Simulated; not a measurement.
# Co(0001) / 4 layers hBN / Co(0001): current against voltage, part 2 of 4

How does Co(0001) / 4 layers hBN / Co(0001) conduct as the bias rises, and where does the voltage fall?

unnamed code; plane-wave DFT, PBE+D3(BJ), PAW files, collinear spin; relaxation of a short slab with its lowest layers held; PAW set soft_1 (the session's first sound run).

So far: Set-up; Relaxing the junction's middle.

## (2) Relaxing the junction's middle (continued)

Step by step:

```
step  energy less that of the first step (eV)  largest force component (eV/Å)
   1                                   0.0000                          1.3268
   2                                  -0.2322                          0.5085
   3                                  -0.2897                          0.2244
   4                                  -0.3008                          0.0311
   5                                  -0.3031                          0.0118
   6                                  -0.3084                          0.0591
   7                                  -0.3114                          0.0550
   8                                  -0.3118                          0.0184
   9                                  -0.3118                          0.0183
```

Forces are held to the 6 operations that the run works with; a distortion that breaks them can't arise in this run.

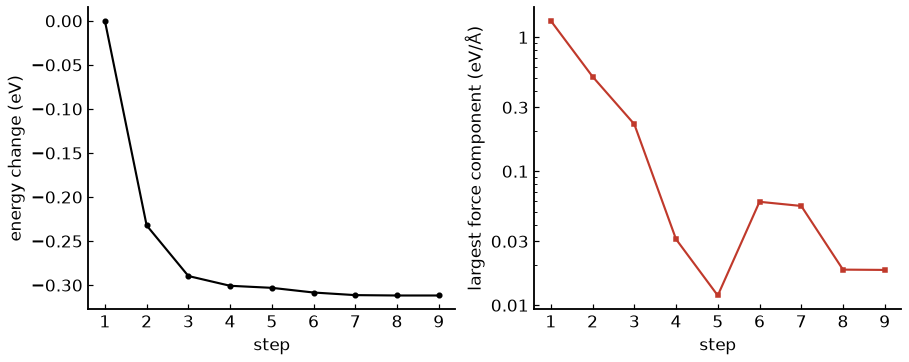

Energy and largest force along the relaxation.

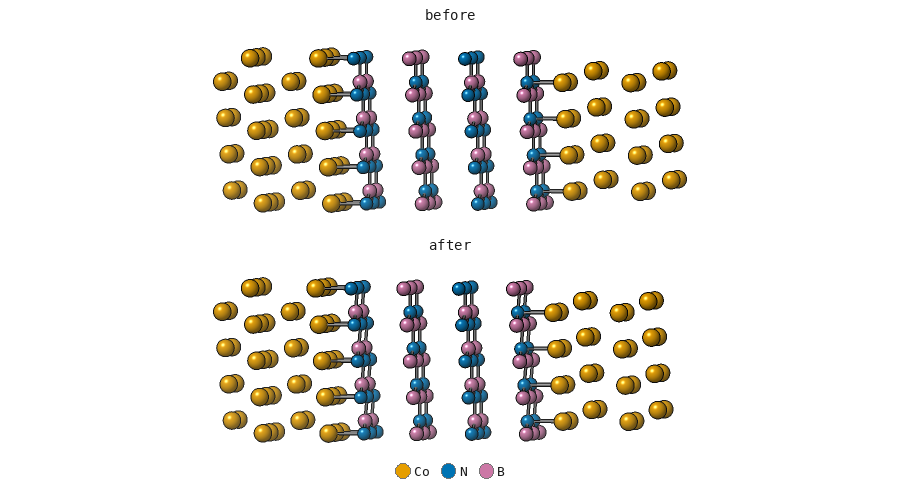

Before and after, at one scale. Bonds to atoms that aren't drawn are left out.

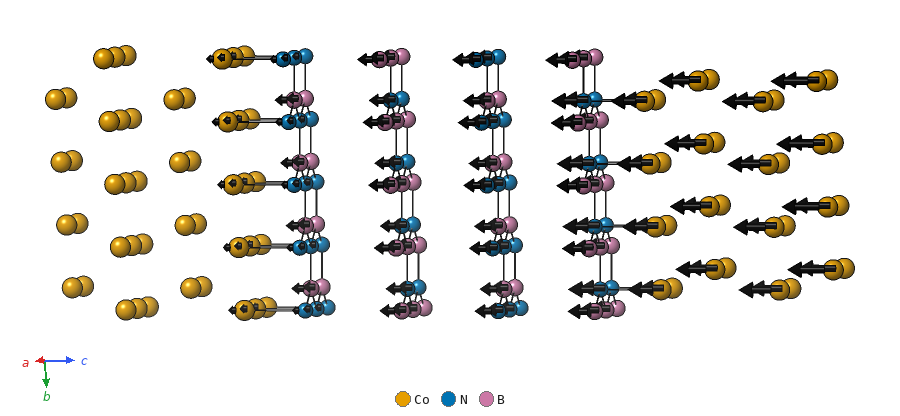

Displacements in the relaxation, exaggerated; the longest in the cell stands for 0.80 Å. Bonds to atoms that aren't drawn are left out. 2×4×1 cells are drawn. Some periodic images of atoms are drawn too.

The atoms that moved most (Å):

```csv
atom,dx,dy,dz,length
Co16,0.000,0.000,-0.803,0.803
Co15,0.000,0.000,-0.697,0.697
Co14,0.000,0.000,-0.663,0.663
N11,0.000,0.000,-0.557,0.557
Co13,0.000,0.000,-0.542,0.542
B12,0.000,0.000,-0.436,0.436
N9,0.000,0.000,-0.370,0.370
B10,0.000,0.000,-0.370,0.370
```

The relaxed structure:

```cif
data_structure
_symmetry_space_group_name_H-M 'P 1'
_symmetry_Int_Tables_number 1
_cell_length_a 2.5054
_cell_length_b 2.5054
_cell_length_c 41.4579
_cell_angle_alpha 90.000
_cell_angle_beta 90.000
_cell_angle_gamma 120.000
_cell_volume 225.37
loop_
_atom_site_label
_atom_site_type_symbol
_atom_site_fract_x
_atom_site_fract_y
_atom_site_fract_z
_atom_site_occupancy
Co1 Co 0.33333 0.66667 0.14473 1
Co2 Co 0.00000 0.00000 0.19404 1
Co3 Co 0.33333 0.66667 0.24232 1
Co4 Co 0.00000 0.00000 0.28873 1
N5 N 0.00000 0.00000 0.33974 1
B6 B 0.33333 0.66667 0.33679 1
N7 N 0.33333 0.66667 0.41570 1
B8 B 0.00000 0.00000 0.41569 1
N9 N 0.00000 0.00000 0.49505 1
B10 B 0.33333 0.66667 0.49506 1
N11 N 0.33333 0.66667 0.57088 1
B12 B 0.00000 0.00000 0.57380 1
Co13 Co 0.33333 0.66667 0.62187 1
Co14 Co 0.66667 0.33333 0.66829 1
Co15 Co 0.33333 0.66667 0.71679 1
Co16 Co 0.66667 0.33333 0.76355 1
```

This step gave:

* free energy: -43180.3984 eV
* energy at zero smearing: -43180.2725 eV
* Fermi energy: 8.043 eV
* magnetization: 13.00 μB
* absolute magnetization: 14.46 μB

The largest force component on a free atom ends at 0.018 eV/Å, under the tolerance of 0.03, after 9 steps.

## (3) The bias sweep

This step: plane-wave DFT, PBE, PAW files, collinear spin; density and current solved under bias between two reservoirs (Landauer), middle relaxed in a short slab, bulk layers laid on; PAW set soft_1.

System of this step: Co(0001) / 4 layers hBN / Co(0001). The cell holds 33 atoms: 25 Co, 4 N and 4 B. Cell: a = 2.505 Å, b = 2.505 Å, c = 74.554 Å, α = 90.0°, β = 90.0°, γ = 120.0°. It derives from BN and Co. Regions: left lead, 13 atoms (13 Co); barrier, 8 atoms (4 N and 4 B); right lead, 12 atoms (12 Co). Vacuum lies along c.

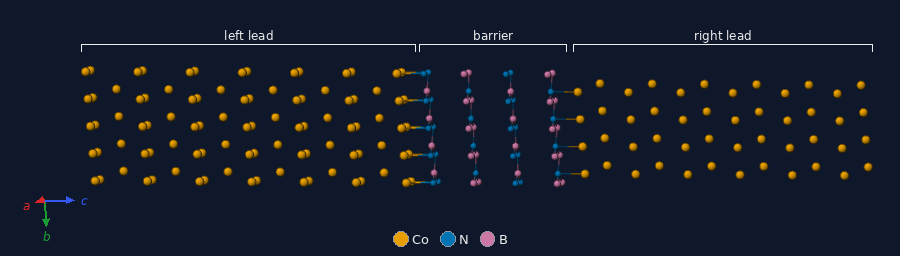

The cell of this step (cobalt orange, nitrogen blue, boron pink). Bonds to atoms that aren't drawn are left out. 1×4×1 cells are drawn. Some periodic images of atoms are drawn too.

The input, input.yaml:

```yaml
crystal:
  lattice:
    - [2.5054, 0.0, 0.0]
    - [-1.2527, 2.1697400466, 0.0]
    - [0.0, 0.0, 74.554350967]
  atoms:
    - { symbol: Co, position: [0.0, 0.0, 0.0938912338], spin: 2.0 }
    - { symbol: Co, position: [0.3333333333, 0.6666666667, 0.1213161926], spin: 2.0 }
    - { symbol: Co, position: [0.0, 0.0, 0.1487411513], spin: 2.0 }
    - { symbol: Co, position: [0.3333333333, 0.6666666667, 0.1761661101], spin: 2.0 }
    - { symbol: Co, position: [0.0, 0.0, 0.2035910688], spin: 2.0 }
    - { symbol: Co, position: [0.3333333333, 0.6666666667, 0.2310160276], spin: 2.0 }
    - { symbol: Co, position: [0.0, 0.0, 0.2584409863], spin: 2.0 }
    - { symbol: Co, position: [0.3333333333, 0.6666666667, 0.2858659451], spin: 2.0 }
    - { symbol: Co, position: [0.0, 0.0, 0.3132909038], spin: 2.0 }
    - { symbol: Co, position: [0.3333333333, 0.6666666667, 0.3407158626], spin: 2.0 }
    - { symbol: Co, position: [0.0, 0.0, 0.3681408213], spin: 2.0 }
    - { symbol: Co, position: [0.3333333333, 0.6666666667, 0.3949839494], spin: 2.0 }
    - { symbol: Co, position: [0.0, 0.0, 0.4207949957], spin: 2.0 }
    - { symbol: "N", position: [0.0, 0.0, 0.449159496] }
    - { symbol: B, position: [0.3333333333, 0.6666666667, 0.4475198332] }
    - { symbol: "N", position: [0.3333333333, 0.6666666667, 0.4914005385] }
    - { symbol: B, position: [0.0, 0.0, 0.491395297] }
    - { symbol: "N", position: [0.0, 0.0, 0.535522973] }
    - { symbol: B, position: [0.3333333333, 0.6666666667, 0.535529251] }
    - { symbol: "N", position: [0.3333333333, 0.6666666667, 0.5776894485] }
    - { symbol: B, position: [0.0, 0.0, 0.5793114058] }
    - { symbol: Co, position: [0.3333333333, 0.6666666667, 0.6060471643], spin: 2.0 }
    - { symbol: Co, position: [0.6666666667, 0.3333333333, 0.6318591787], spin: 2.0 }
    - { symbol: Co, position: [0.3333333333, 0.6666666667, 0.6592841374], spin: 2.0 }
    - { symbol: Co, position: [0.6666666667, 0.3333333333, 0.6867090962], spin: 2.0 }
    - { symbol: Co, position: [0.3333333333, 0.6666666667, 0.7141340549], spin: 2.0 }
    - { symbol: Co, position: [0.6666666667, 0.3333333333, 0.7415590137], spin: 2.0 }
    - { symbol: Co, position: [0.3333333333, 0.6666666667, 0.7689839724], spin: 2.0 }
    - { symbol: Co, position: [0.6666666667, 0.3333333333, 0.7964089312], spin: 2.0 }
    - { symbol: Co, position: [0.3333333333, 0.6666666667, 0.8238338899], spin: 2.0 }
    - { symbol: Co, position: [0.6666666667, 0.3333333333, 0.8512588487], spin: 2.0 }
    - { symbol: Co, position: [0.3333333333, 0.6666666667, 0.8786838074], spin: 2.0 }
    - { symbol: Co, position: [0.6666666667, 0.3333333333, 0.9061087662], spin: 2.0 }
magnetization:
  spin_polarized: true
kpoints:
  mp_grid: { grid: [9, 9, 1] }
hamiltonian:
  xc: pbe
  pseudopotentials: { kind: paw, paw: { folder: soft_1 } }
scf:
  occupations: { method: fermi_dirac, width: 0.1 }
  max_iter: 80
output:
  current_voltage:
    leads: [[4, 6], [27, 29]]
    bias: [0.25, 0.5, 1.0]
    kmesh: [24, 24]
    de: 0.036
    electrode_ends: [12, 21]
  write_potential: true
  write_density: true
  volumetric_format: npy
  elf: true
```

Command:

```bash
$ dft run input.yaml --threads 4 --pin off --max-ram 15360MiB --backend cpu --events-out ev --progress --plain --runs-dir out
```

Numbers of over 12 decimals in the logs are rounded to 6 here.

The log of the run:

```text
[...]
Crystal: 33 atoms, lattice volume = 405.282 Å³
Basis set: ecut = 420 eV, 7887 PW (Γ)
Bands: 305, of which v1, the nominal top of the filled ones, is band 229 counted from 1 (228 counted from 0)
Symmetry: 6 space group operations
[...]
k-points: 12 of 81 (time reversal used)
[...]
Starting moments: Σ|m| = 50 μB on 25 of 33 sites
[...]
SCF iter   1: F=—  HF=-130317.682330 eV  |F-HF|=—  |Δ(HF+E_count)|=         —  Δρ=5.89e-2 (↑4.60e-2 ↓5.89e-2)  dr2=6.73e1  dr2_m=1.01e0  M=43.961 μB ∫|m|=45.832 μB  β_m=0.30  ethr=3.10e-3  ⟨swp⟩=6.3  Hψ=28607  notcnv=0  defer=509
[...]
SCF iter  17: F=-130321.072672 eV  HF=-130321.072672 eV  |F-HF|=2.27e-8  |Δ(HF+E_count)|=   1.30e-9  Δρ=8.28e-7 (↑5.43e-7 ↓8.28e-7)  dr2=2.30e-8  dr2_m=1.56e-10  M=39.500 μB ∫|m|=43.947 μB  ethr=2.19e-11  ⟨swp⟩=10.6  Hψ=33048  notcnv=0
SCF 1 converged in 17 iterations: F = -130321.072672 eV  dr2 = 2.30e-8
[...]
bias +0 V, iteration  1: dr2 1.53e-1 eV, mean Fermi level 13.0571 eV
bias +0 V, iteration  2: dr2 6.53e-2 eV, mean Fermi level 13.0585 eV
bias +0 V, iteration  3: dr2 5.56e-3 eV, mean Fermi level 13.0562 eV
bias +0 V, iteration  4: dr2 2.68e-3 eV, mean Fermi level 13.0620 eV
bias +0 V, iteration  5: dr2 1.92e-3 eV, mean Fermi level 13.0568 eV
bias +0 V, iteration  6: dr2 1.82e-4 eV, mean Fermi level 13.0580 eV
bias +0 V, iteration  7: dr2 4.43e-5 eV, mean Fermi level 13.0577 eV
bias +0 V, iteration  8: dr2 2.01e-5 eV, mean Fermi level 13.0584 eV
bias +0 V, iteration  9: dr2 7.78e-6 eV, mean Fermi level 13.0588 eV
bias +0 V, iteration 10: dr2 2.85e-6 eV, mean Fermi level 13.0589 eV
bias +0 V, iteration 11: dr2 2.17e-6 eV, mean Fermi level 13.0589 eV
bias +0 V, iteration 12: dr2 7.31e-7 eV, mean Fermi level 13.0589 eV
bias +0 V, iteration 13: dr2 4.85e-8 eV, mean Fermi level 13.0588 eV
bias +0.25 V, iteration  1: dr2 3.96e2 eV, mean Fermi level 13.0527 eV
bias +0.25 V, iteration  2: dr2 1.38e2 eV, mean Fermi level 13.0569 eV
bias +0.25 V, iteration  3: dr2 4.36e-1 eV, mean Fermi level 13.0549 eV
bias +0.25 V, iteration  4: dr2 1.47e-1 eV, mean Fermi level 13.0548 eV
bias +0.25 V, iteration  5: dr2 6.21e-2 eV, mean Fermi level 13.0580 eV
bias +0.25 V, iteration  6: dr2 4.79e-2 eV, mean Fermi level 13.0559 eV
bias +0.25 V, iteration  7: dr2 9.12e-3 eV, mean Fermi level 13.0563 eV
bias +0.25 V, iteration  8: dr2 3.19e-3 eV, mean Fermi level 13.0552 eV
bias +0.25 V, iteration  9: dr2 5.48e-3 eV, mean Fermi level 13.0560 eV
bias +0.25 V, iteration 10: dr2 1.86e-3 eV, mean Fermi level 13.0552 eV
bias +0.25 V, iteration 11: dr2 6.77e-5 eV, mean Fermi level 13.0555 eV
bias +0.25 V, iteration 12: dr2 3.21e-5 eV, mean Fermi level 13.0554 eV
bias +0.25 V, iteration 13: dr2 4.14e-6 eV, mean Fermi level 13.0554 eV
bias +0.25 V, iteration 14: dr2 7.16e-6 eV, mean Fermi level 13.0554 eV
bias +0.25 V, iteration 15: dr2 2.39e-6 eV, mean Fermi level 13.0554 eV
bias +0.25 V, iteration 16: dr2 7.96e-7 eV, mean Fermi level 13.0554 eV
bias +0.25 V, iteration 17: dr2 3.80e-7 eV, mean Fermi level 13.0554 eV
bias +0.25 V, iteration 18: dr2 1.77e-7 eV, mean Fermi level 13.0554 eV
bias +0.25 V, iteration 19: dr2 8.45e-8 eV, mean Fermi level 13.0554 eV
bias +0.5 V, iteration  1: dr2 3.25e-6 eV, mean Fermi level 13.0520 eV
bias +0.5 V, iteration  2: dr2 1.15e-6 eV, mean Fermi level 13.0519 eV
bias +0.5 V, iteration  3: dr2 3.98e-6 eV, mean Fermi level 13.0519 eV
bias +0.5 V, iteration  4: dr2 3.79e-6 eV, mean Fermi level 13.0519 eV
bias +0.5 V, iteration  5: dr2 1.09e-7 eV, mean Fermi level 13.0519 eV
bias +0.5 V, iteration  6: dr2 4.01e-8 eV, mean Fermi level 13.0519 eV
bias +1 V, iteration  1: dr2 3.91e-5 eV, mean Fermi level 13.0449 eV
bias +1 V, iteration  2: dr2 1.02e-4 eV, mean Fermi level 13.0450 eV
bias +1 V, iteration  3: dr2 6.58e-5 eV, mean Fermi level 13.0452 eV
bias +1 V, iteration  4: dr2 1.44e-4 eV, mean Fermi level 13.0452 eV
bias +1 V, iteration  5: dr2 3.99e-5 eV, mean Fermi level 13.0454 eV
bias +1 V, iteration  6: dr2 1.25e-5 eV, mean Fermi level 13.0453 eV
bias +1 V, iteration  7: dr2 1.78e-6 eV, mean Fermi level 13.0453 eV
bias +1 V, iteration  8: dr2 2.20e-7 eV, mean Fermi level 13.0453 eV
bias +1 V, iteration  9: dr2 1.31e-7 eV, mean Fermi level 13.0453 eV
bias +1 V, iteration 10: dr2 5.94e-8 eV, mean Fermi level 13.0453 eV
transmission: 588 of 5856 steps passed
transmission: 1172 of 5856 steps passed
[...]
transmission: 5856 of 5856 steps passed
[...]
SCF converged after 17 iterations
Magnetization: 39.5004 μB (248.2502 up, 208.7498 down)
Absolute magnetization: 43.9967 μB (∫|ρ↑−ρ↓|, with the PAW one-centre terms)
[...]
Per-site moments (μB) at R_I (Å): [(1.770652, 1.033141), (1.689207, 1.033141), (1.650461, 1.033141), (1.659128, 1.033141), (1.655028, 1.033141), (1.653155, 1.033141), (1.656571, 1.033141), (1.660620, 1.033141), (1.654521, 1.033141), (1.663873, 1.033141), (1.643768, 1.018585), (1.633187, 0.993035), (1.566510, 0.872312), (0.00704453, 0.598805), (-0.00950747, 0.598805), (0.000449439, 0.596679), (-4.0558941837674955e-5,  [...]
Free energy (F): -130321.072672 eV
[...]
Internal energy: -130320.255627 eV  (E = F + TS)
E sigma→0 (E₀):  -130320.664150 eV
Entropy (-TS):   -0.817045 eV (-24.759 meV/atom)
Fermi energy:    13.054410 eV
[...]
--- Band table (eV; the first three rows and the last of 24) ---
  k-point 0 ↑: bands = [... 225 lower, 11.5169, 11.6174, 11.6174, 11.6666, 11.6702, 11.6702, 11.7610, 11.7610, ... 72 higher]
  k-point 1 ↑: bands = [... 225 lower, 11.3200, 11.4036, 11.4271, 11.4351, 11.4742, 11.5324, 11.5773, 11.5793, ... 72 higher]
  k-point 2 ↑: bands = [... 225 lower, 11.4464, 11.4560, 11.4784, 11.5062, 11.5380, 11.6106, 11.6286, 11.6564, ... 72 higher]
  k-point 11 ↓: bands = [... 225 lower, 13.9849, 13.9917, 14.0037, 14.0103, 14.0128, 14.0140, 14.0356, 14.0471, ... 72 higher]
--- Current–voltage curve ---
  leads      : [4, 6] from 7.00 to 27.45 and [27, 29] from 47.11 to 67.55 Å, reservoirs outside 20.01 and 54.54
  electrodes : end at 31.37 and 45.18 Å
  density    : 330 bands, filled at a thermal energy of 1.000e-1 eV; current at 300 K
  bias (V)   current (A)   every other point   every other energy   edges, levels   drop (V)   electrons moved   misfit (meV)   iterations
        +0      0.0000e0            0.0000e0             0.0000e0        0.0000e0     +0.000            0.00e0           21.9   13
     +0.25    3.1127e-10          3.1344e-10           3.1136e-10      4.8224e-10     +0.250           1.37e-3           21.5   19
      +0.5    6.0593e-10          6.1392e-10           6.0637e-10      3.1760e-10     +0.499           2.74e-3           21.2   6
        +1     1.1581e-9           1.1549e-9            1.1556e-9       1.9588e-9     +0.998           5.49e-3           21.3   10
  At 0 V the conductance is 1.2711e-9 S, 2.3382e10 S/m².
```

Run time: 34 min. Hardware: 4 threads of Arm Neoverse V2, shared host; peak memory 5.5 GiB.

This step gave:

```yaml
free_energy: -130321.0727 eV
energy_at_zero_smearing: -130320.6641 eV
fermi_energy: 13.05 eV
magnetization: 39.50 μB
absolute_magnetization: 44.00 μB
conductance_at_0_v: 2.34e10 S/m²
conductance_at_0_v_per_cell: 1.64e-5 G₀
current_at_0p25_v: 3.11e-10 A
voltage_drop_at_0p25_v: 0.2496 V
current_at_0p5_v: 6.06e-10 A
voltage_drop_at_0p5_v: 0.4991 V
current_at_1_v: 1.16e-9 A
voltage_drop_at_1_v: 0.9983 V
cell_area: 5.436 Å²
i_v_at_the_lowest_positive_bias_per_cell: 1.61e-5 G₀
```

Cell area 5.436 Å². The current through one cell by bias:

```csv
bias (V),I (nA),current ampere up (nA),current_ampere down (nA)
0.000,0,0,0
0.250,0.311,0.271,0.0406
0.500,0.606,0.528,0.0783
1.000,1.16,0.961,0.197
```

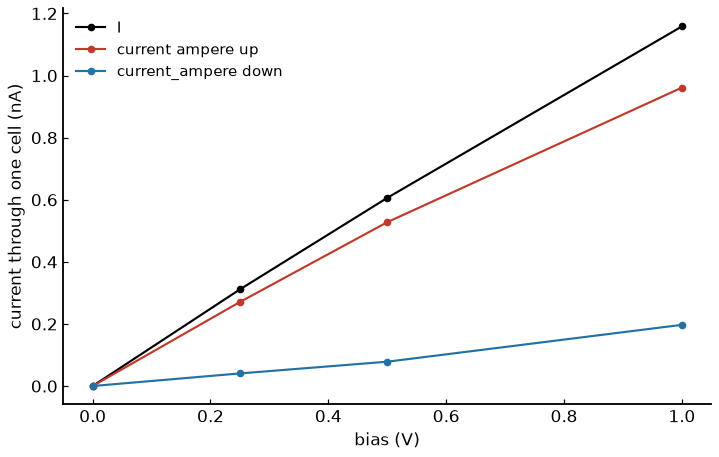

Current through one cell, plotted against bias.

Curves for up to five of the biases; the window between the two Fermi levels is ±V/2. Table of transmission per spin, zone mean, spin up by energy, zero at the mean Fermi level; read off at these points:

| energy (eV) | 0 V | 0.25 V | 0.5 V | 1 V |
| --- | --- | --- | --- | --- |
| -0.792 | - | - | - | 1.4e-5 |
| -0.648 | - | - | - | 1.8e-5 |
| -0.504 | - | - | 2.3e-5 | 2.5e-5 |
| -0.360 | - | 2.8e-5 | 2.7e-5 | 2.3e-5 |
| -0.216 | 2.9e-5 | 2.8e-5 | 2.7e-5 | 2.4e-5 |
| -0.180 | 2.9e-5 | 2.8e-5 | 2.7e-5 | 2.4e-5 |
| -0.108 | 2.9e-5 | 2.8e-5 | 2.7e-5 | 2.6e-5 |
| -0.072 | 2.9e-5 | 2.8e-5 | 2.7e-5 | 2.5e-5 |
| 0.000 | 2.9e-5 | 2.8e-5 | 2.7e-5 | 2.5e-5 |
| 0.072 | 2.8e-5 | 2.8e-5 | 2.7e-5 | 2.6e-5 |
| 0.216 | 2.8e-5 | 2.8e-5 | 2.7e-5 | 2.6e-5 |
| 0.360 | - | 2.8e-5 | 2.7e-5 | 2.5e-5 |
| 0.504 | - | - | 2.7e-5 | 2.6e-5 |
| 0.648 | - | - | - | 2.6e-5 |
| 0.792 | - | - | - | 2.6e-5 |

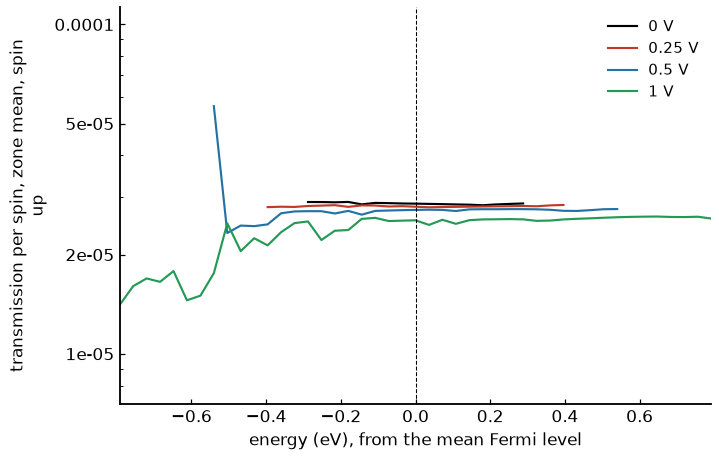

Transmission per spin, zone mean, spin up, plotted against energy.

Curves for up to five of the biases; the window between the two Fermi levels is ±V/2. Table of transmission per spin, zone mean, spin down by energy, zero at the mean Fermi level; read off at these points:

```
energy (eV)     0 V  0.25 V   0.5 V     1 V
      -0.70       -       -       -  1.6e-6
      -0.60       -       -       -  2.5e-6
      -0.50       -       -  2.1e-6  2.8e-6
      -0.40       -       -  2.9e-6  3.4e-6
      -0.30       -  3.2e-6  2.6e-6  5.8e-6
      -0.22  6.5e-6  2.6e-6  2.0e-6  3.5e-6
      -0.20  6.1e-6  2.5e-6  2.3e-6  3.4e-6
      -0.10  4.8e-6  3.8e-6  2.5e-6  4.0e-6
       0.00  3.6e-6  4.3e-6  4.3e-6  2.1e-6
       0.10  5.1e-6  5.1e-6  4.8e-6  3.3e-6
       0.14  6.6e-6  4.6e-6  5.2e-6  2.3e-6
       0.20  6.2e-6  5.4e-6  6.0e-6  3.7e-6
       0.30       -  8.4e-6  7.4e-6  7.9e-6
       0.40       -       -  1.1e-5  9.8e-6
       0.50       -       -  8.8e-6  1.2e-5
       0.60       -       -       -  1.9e-5
       0.70       -       -       -  3.0e-5
       0.72       -       -       -  3.5e-5
```

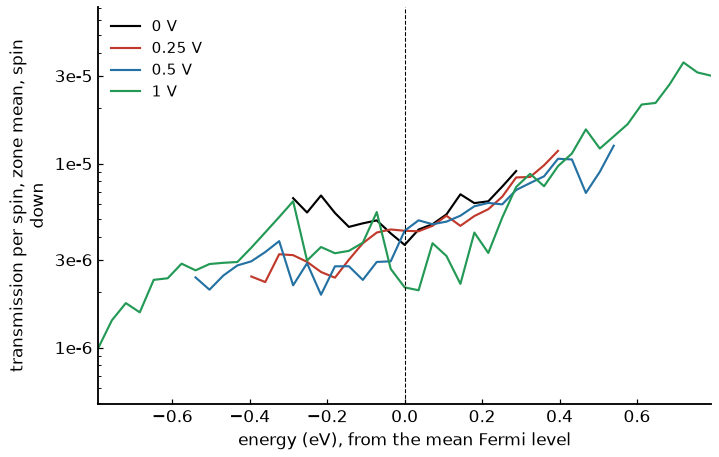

Transmission per spin, zone mean, spin down, plotted against energy.

(Part 2 of 4 ends here.)

[Logs are printed without paths, hosts, clocks, repeated set-up lines and the standing remarks that a program may print on its own settings, such as how far it seeks lower states.]

[Hosts, paths, dates, database ids (printed as entryN), source tags and the programs' standing remarks are cut or masked in the printed files.]
